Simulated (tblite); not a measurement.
**GeH4O: geometry relaxation (part 1 of 2)**

System: GeH4O.
Method: GFN2-xTB geometry optimisation, gas phase (tblite 0.8.0).

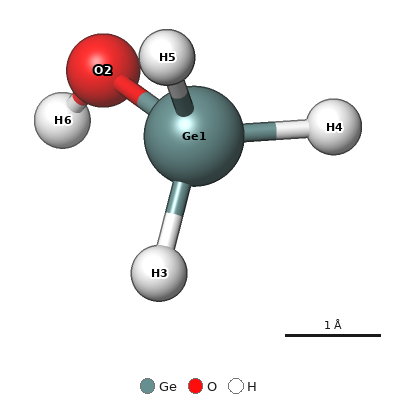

Fig. 1: The structure as given in the input (ball-and-stick view, seen at a tilt; atoms are numbered from 1 in the order of the input). Sticks mark near contacts. Bond lengths as drawn: Ge–H 1.51 Å, Ge–O 1.88 Å and H–O 0.94 Å.

## Key numbers

```tsv
quantity	value
outcome	converged
total energy	−218.8924 eV
hardware	1 CPU thread, shared host
peak memory	0.18 GiB
```

## The input
```
{"job": {"kind": "relax", "xc": "GFN2-xTB", "basis": "xTB"}, "charge": 0, "multiplicity": 1}
Ge    -0.157983    -1.211875     0.822829
O     -1.269127     0.307625     0.793805
H     -0.871182    -2.360825     1.486079
H      0.158900    -1.574371    -0.605378
H      1.130417    -0.884225     1.541799
H     -2.197982     0.287304     0.925135
```

The first line tells a small driver script what to run in tblite; the rest is the geometry in Å.

Launch command:
```bash
OMP_NUM_THREADS=1 python <driver script> task.json out
```

## Log
```
step      E/eV     max force
  0    -218.64839    2.359
  1    -218.71940    1.152
  2    -218.77302    1.178
  3    -218.80821    0.720
  4    -218.82183    0.556
  5    -218.84348    0.647
  6    -218.85285    0.427
  7    -218.85949    0.247
  8    -218.86437    0.231
  9    -218.86817    0.283
 10    -218.86980    0.155
 11    -218.87039    0.081
 12    -218.87097    0.121
 13    -218.87228    0.213
 14    -218.87399    0.217
 15    -218.87502    0.100
 16    -218.87554    0.085
 17    -218.87634    0.135
 18    -218.87707    0.193
 19    -218.87840    0.250
 20    -218.87966    0.217
 21    -218.88104    0.143
 22    -218.88226    0.093
 23    -218.88332    0.114
 24    -218.88504    0.273
 25    -218.88499    0.225
 26    -218.88700    0.167
 27    -218.88803    0.163
 28    -218.88960    0.078
 29    -218.88993    0.071
 30    -218.89059    0.053
 31    -218.89092    0.048
 32    -218.89126    0.072
 33    -218.89171    0.115
 34    -218.89195    0.110
 35    -218.89214    0.057
 36    -218.89223    0.019
 37    -218.89225    0.013
 38    -218.89227    0.015
 39    -218.89228    0.018
 40    -218.89231    0.019
 41    -218.89234    0.019
 42    -218.89235    0.010
 43    -218.89235    0.003
```

## Trajectory as extended XYZ (Å, eV, eV/Å), 44 frames, from step=0 to step=43
```
6
Properties=species:S:1:pos:R:3:forces:R:3 step=0 energy=-218.64839
Ge   -0.1580   -1.2119    0.8228   -0.9090   1.0300  -0.1110
O    -1.2691    0.3076    0.7938    2.0930  -1.0860  -0.0750
H    -0.8712   -2.3608    1.4861   -0.0700   0.1320   0.0350
H     0.1589   -1.5744   -0.6054   -0.1230   0.1360   0.0490
H     1.1304   -0.8842    1.5418   -0.3450   0.1910  -0.0330
H    -2.1980    0.2873    0.9251   -0.6470  -0.4030   0.1360
6
Properties=species:S:1:pos:R:3:forces:R:3 step=1 energy=-218.71940
Ge   -0.1710   -1.1972    0.8212   -0.5810   0.6400  -0.0820
O    -1.2392    0.2921    0.7927    0.0660  -0.8170   0.1800
H    -0.8722   -2.3589    1.4866   -0.0580   0.1890   0.0050
H     0.1571   -1.5724   -0.6047   -0.1350   0.1430   0.0760
H     1.1255   -0.8815    1.5413   -0.3870   0.1830  -0.0610
H    -2.2072    0.2815    0.9271    1.0950  -0.3380  -0.1170
6
Properties=species:S:1:pos:R:3:forces:R:3 step=2 energy=-218.77302
Ge   -0.1885   -1.1776    0.8189   -0.1680   0.0790  -0.0400
O    -1.2222    0.2688    0.7955   -0.3430  -0.3580   0.1820
H    -0.8738   -2.3545    1.4869   -0.0470   0.2390  -0.0260
H     0.1537   -1.5688   -0.6029   -0.1520   0.1580   0.0930
H     1.1158   -0.8767    1.5400   -0.4200   0.1920  -0.0810
H    -2.1919    0.2723    0.9259    1.1290  -0.3090  -0.1280
6
Properties=species:S:1:pos:R:3:forces:R:3 step=3 energy=-218.80821
Ge   -0.2075   -1.1594    0.8159    0.3650  -0.6210  -0.0040
O    -1.2063    0.2410    0.8008   -0.2560   0.2820   0.1000
H    -0.8763   -2.3450    1.4866   -0.0580   0.2310  -0.0340
H     0.1472   -1.5618   -0.5993   -0.1560   0.1530   0.0680
H     1.0974   -0.8679    1.5369   -0.3890   0.2010  -0.0740
H    -2.1615    0.2567    0.9233    0.4950  -0.2460  -0.0550
6
Properties=species:S:1:pos:R:3:forces:R:3 step=4 energy=-218.82183
Ge   -0.2058   -1.1647    0.8153    0.2780  -0.4810  -0.0100
O    -1.2053    0.2401    0.8028    0.1830   0.2250   0.0470
H    -0.8776   -2.3403    1.4862   -0.0810   0.1650  -0.0080
H     0.1439   -1.5585   -0.5978   -0.1370   0.1240   0.0160
H     1.0891   -0.8636    1.5354   -0.3120   0.1970  -0.0410
H    -2.1513    0.2506    0.9223    0.0690  -0.2300  -0.0050
6
Properties=species:S:1:pos:R:3:forces:R:3 step=5 energy=-218.84348
Ge   -0.2005   -1.1809    0.8134    0.0700  -0.1220  -0.0350
O    -1.1922    0.2382    0.8082    0.6340   0.1310   0.0020
H    -0.8826   -2.3270    1.4854   -0.1540  -0.0300   0.0710
H     0.1337   -1.5488   -0.5947   -0.0750   0.0300  -0.1380
H     1.0640   -0.8495    1.5316   -0.0600   0.1810   0.0640
H    -2.1293    0.2315    0.9204   -0.4150  -0.1900   0.0380
6
Properties=species:S:1:pos:R:3:forces:R:3 step=6 energy=-218.85285
Ge   -0.1971   -1.1911    0.8116   -0.0250   0.0540  -0.0440
O    -1.1782    0.2384    0.8119    0.4150   0.0920   0.0320
H    -0.8881   -2.3199    1.4862   -0.1860  -0.1260   0.1050
H     0.1267   -1.5427   -0.5953   -0.0370  -0.0280  -0.2190
H     1.0488   -0.8385    1.5305    0.0930   0.1610   0.1210
H    -2.1191    0.2174    0.9193   -0.2610  -0.1530   0.0050
6
Properties=species:S:1:pos:R:3:forces:R:3 step=7 energy=-218.85949
Ge   -0.1949   -1.1979    0.8094   -0.0470   0.1190  -0.0280
O    -1.1639    0.2401    0.8161    0.0410   0.0630   0.0740
H    -0.8958   -2.3166    1.4888   -0.1730  -0.1420   0.0960
H     0.1205   -1.5386   -0.5998   -0.0170  -0.0620  -0.2330
H     1.0386   -0.8268    1.5319    0.1680   0.1220   0.1330
H    -2.1115    0.2034    0.9179    0.0290  -0.1000  -0.0410
6
Properties=species:S:1:pos:R:3:forces:R:3 step=8 energy=-218.86437
Ge   -0.1938   -1.2012    0.8073   -0.0210   0.1060  -0.0010
O    -1.1534    0.2429    0.8206   -0.2080   0.0290   0.0960
H    -0.9047   -2.3168    1.4924   -0.1230  -0.0890   0.0510
H     0.1157   -1.5367   -0.6075   -0.0150  -0.0690  -0.1770
H     1.0345   -0.8161    1.5354    0.1590   0.0700   0.1000
H    -2.1053    0.1916    0.9160    0.2070  -0.0470  -0.0690
6
Properties=species:S:1:pos:R:3:forces:R:3 step=9 energy=-218.86817
Ge   -0.1929   -1.2019    0.8058    0.0240   0.0560   0.0220
O    -1.1471    0.2464    0.8257   -0.2660  -0.0050   0.0960
H    -0.9142   -2.3191    1.4962   -0.0510  -0.0020  -0.0100
H     0.1118   -1.5369   -0.6173   -0.0240  -0.0540  -0.0730
H     1.0350   -0.8065    1.5404    0.0980   0.0140   0.0420
H    -2.0995    0.1816    0.9135    0.2200  -0.0080  -0.0760
6
Properties=species:S:1:pos:R:3:forces:R:3 step=10 energy=-218.86980
Ge   -0.1922   -1.2006    0.8056    0.0430   0.0160   0.0230
O    -1.1472    0.2481    0.8290   -0.1310  -0.0150   0.0810
H    -0.9190   -2.3207    1.4977   -0.0080   0.0510  -0.0430
H     0.1100   -1.5385   -0.6230   -0.0340  -0.0350   0.0020
H     1.0382   -0.8027    1.5434    0.0450  -0.0100   0.0030
H    -2.0968    0.1780    0.9115    0.0860  -0.0060  -0.0650
6
Properties=species:S:1:pos:R:3:forces:R:3 step=11 energy=-218.87039
Ge   -0.1912   -1.1995    0.8060    0.0390   0.0050   0.0140
O    -1.1487    0.2484    0.8314   -0.0030  -0.0150   0.0690
H    -0.9207   -2.3206    1.4974    0.0060   0.0640  -0.0490
H     0.1090   -1.5398   -0.6249   -0.0370  -0.0220   0.0320
H     1.0406   -0.8019    1.5446    0.0230  -0.0160  -0.0110
H    -2.0960    0.1770    0.9098   -0.0280  -0.0160  -0.0550
6
Properties=species:S:1:pos:R:3:forces:R:3 step=12 energy=-218.87097
Ge   -0.1897   -1.1986    0.8066    0.0270   0.0040   0.0040
O    -1.1497    0.2484    0.8349    0.0920  -0.0120   0.0600
H    -0.9221   -2.3191    1.4963    0.0130   0.0620  -0.0450
H     0.1073   -1.5413   -0.6259   -0.0350  -0.0120   0.0490
H     1.0428   -0.8013    1.5453    0.0110  -0.0180  -0.0200
H    -2.0957    0.1756    0.9072   -0.1080  -0.0240  -0.0490
6
Properties=species:S:1:pos:R:3:forces:R:3 step=13 energy=-218.87228
Ge   -0.1856   -1.1966    0.8079   -0.0020   0.0060  -0.0140
O    -1.1505    0.2479    0.8449    0.2080   0.0000   0.0500
H    -0.9253   -2.3140    1.4926    0.0230   0.0410  -0.0260
H     0.1022   -1.5448   -0.6272   -0.0260   0.0080   0.0700
H     1.0478   -0.7998    1.5466   -0.0040  -0.0210  -0.0340
H    -2.0954    0.1710    0.8996   -0.1990  -0.0330  -0.0470
6
Properties=species:S:1:pos:R:3:forces:R:3 step=14 energy=-218.87399
Ge   -0.1793   -1.1936    0.8095   -0.0380   0.0080  -0.0280
O    -1.1498    0.2468    0.8619    0.2120   0.0210   0.0440
H    -0.9301   -2.3048    1.4864    0.0320  -0.0040   0.0110
H     0.0934   -1.5498   -0.6278   -0.0060   0.0330   0.0780
H     1.0546   -0.7976    1.5477   -0.0160  -0.0270  -0.0490
H    -2.0958    0.1626    0.8865   -0.1830  -0.0310  -0.0550
6
Properties=species:S:1:pos:R:3:forces:R:3 step=15 energy=-218.87502
Ge   -0.1750   -1.1910    0.8105   -0.0530   0.0040  -0.0200
O    -1.1480    0.2456    0.8766    0.0830   0.0420   0.0370
H    -0.9330   -2.2970    1.4814    0.0300  -0.0490   0.0450
H     0.0862   -1.5530   -0.6262    0.0120   0.0460   0.0540
H     1.0592   -0.7965    1.5473   -0.0160  -0.0290  -0.0550
H    -2.0964    0.1555    0.8747   -0.0570  -0.0140  -0.0610
6
Properties=species:S:1:pos:R:3:forces:R:3 step=16 energy=-218.87554
Ge   -0.1752   -1.1903    0.8105   -0.0450   0.0000   0.0000
O    -1.1472    0.2455    0.8801    0.0000   0.0490   0.0350
H    -0.9321   -2.2958    1.4807    0.0210  -0.0630   0.0540
H     0.0852   -1.5526   -0.6238    0.0160   0.0420   0.0190
H     1.0595   -0.7977    1.5457   -0.0080  -0.0240  -0.0480
H    -2.0972    0.1546    0.8712    0.0160  -0.0040  -0.0600
6
Properties=species:S:1:pos:R:3:forces:R:3 step=17 energy=-218.87634
Ge   -0.1775   -1.1897    0.8104   -0.0290  -0.0040   0.0410
O    -1.1463    0.2469    0.8833   -0.1210   0.0400   0.0330
H    -0.9293   -2.2971    1.4818    0.0100  -0.0630   0.0540
H     0.0855   -1.5506   -0.6197    0.0140   0.0290  -0.0380
H     1.0591   -0.8007    1.5419    0.0050  -0.0130  -0.0320
H    -2.0985    0.1548    0.8666    0.1220   0.0120  -0.0580
6
Properties=species:S:1:pos:R:3:forces:R:3 step=18 energy=-218.87707
Ge   -0.1799   -1.1890    0.8110   -0.0140  -0.0120   0.0630
O    -1.1459    0.2491    0.8875   -0.1900   0.0190   0.0290
H    -0.9272   -2.2993    1.4838    0.0060  -0.0500   0.0470
H     0.0856   -1.5485   -0.6172    0.0060   0.0220  -0.0660
H     1.0595   -0.8032    1.5382    0.0110  -0.0060  -0.0190
H    -2.0990    0.1545    0.8609    0.1800   0.0270  -0.0530
6
Properties=species:S:1:pos:R:3:forces:R:3 step=19 energy=-218.87840
Ge   -0.1843   -1.1873    0.8135    0.0140  -0.0320   0.0730
O    -1.1461    0.2536    0.8985   -0.2480  -0.0250   0.0170
H    -0.9240   -2.3037    1.4881    0.0060  -0.0210   0.0320
H     0.0847   -1.5446   -0.6140   -0.0150   0.0180  -0.0840
H     1.0615   -0.8075    1.5310    0.0160   0.0070   0.0040
H    -2.0989    0.1531    0.8471    0.2270   0.0540  -0.0420
6
Properties=species:S:1:pos:R:3:forces:R:3 step=20 energy=-218.87966
Ge   -0.1879   -1.1858    0.8168    0.0360  -0.0470   0.0510
O    -1.1475    0.2571    0.9098   -0.2080  -0.0620   0.0090
H    -0.9214   -2.3077    1.4924    0.0070   0.0020   0.0200
H     0.0829   -1.5410   -0.6127   -0.0370   0.0220  -0.0680
H     1.0642   -0.8110    1.5247    0.0170   0.0170   0.0230
H    -2.0973    0.1519    0.8331    0.1840   0.0670  -0.0340
6
Properties=species:S:1:pos:R:3:forces:R:3 step=21 energy=-218.88104
Ge   -0.1894   -1.1846    0.8212    0.0440  -0.0500   0.0050
O    -1.1498    0.2590    0.9251   -0.1100  -0.0910   0.0000
H    -0.9203   -2.3095    1.4958    0.0130   0.0100   0.0170
H     0.0780   -1.5379   -0.6131   -0.0540   0.0350  -0.0270
H     1.0686   -0.8129    1.5196    0.0130   0.0230   0.0350
H    -2.0941    0.1495    0.8157    0.0950   0.0740  -0.0310
6
Properties=species:S:1:pos:R:3:forces:R:3 step=22 energy=-218.88226
Ge   -0.1891   -1.1840    0.8251    0.0400  -0.0470  -0.0340
O    -1.1524    0.2578    0.9400    0.0130  -0.0920   0.0010
H    -0.9197   -2.3094    1.4982    0.0170  -0.0010   0.0220
H     0.0714   -1.5350   -0.6140   -0.0610   0.0450   0.0070
H     1.0730   -0.8136    1.5161    0.0080   0.0250   0.0410
H    -2.0901    0.1478    0.7988   -0.0180   0.0700  -0.0370
6
Properties=species:S:1:pos:R:3:forces:R:3 step=23 energy=-218.88332
Ge   -0.1874   -1.1835    0.8298    0.0290  -0.0360  -0.0500
O    -1.1551    0.2548    0.9637   -0.0220  -0.1060  -0.0360
H    -0.9190   -2.3079    1.5010    0.0260  -0.0250   0.0320
H     0.0600   -1.5307   -0.6142   -0.0600   0.0550   0.0250
H     1.0797   -0.8140    1.5116    0.0000   0.0230   0.0430
H    -2.0851    0.1450    0.7724    0.0270   0.0880  -0.0150
6
Properties=species:S:1:pos:R:3:forces:R:3 step=24 energy=-218.88504
Ge   -0.1873   -1.1866    0.8359    0.0140  -0.0210  -0.0720
O    -1.1626    0.2441    0.9860    0.2690  -0.0410   0.0280
H    -0.9128   -2.3114    1.5099    0.0310  -0.0540   0.0310
H     0.0458   -1.5189   -0.6146   -0.0580   0.0410   0.0370
H     1.0856   -0.8157    1.5060   -0.0100   0.0280   0.0500
H    -2.0756    0.1520    0.7410   -0.2460   0.0470  -0.0740
```

The GFN2-xTB geometry optimisation behind this (6 atoms in its input) needed 0.24 s of wall time on one thread of Intel Xeon Platinum 8488C. The machine was shared with other jobs.
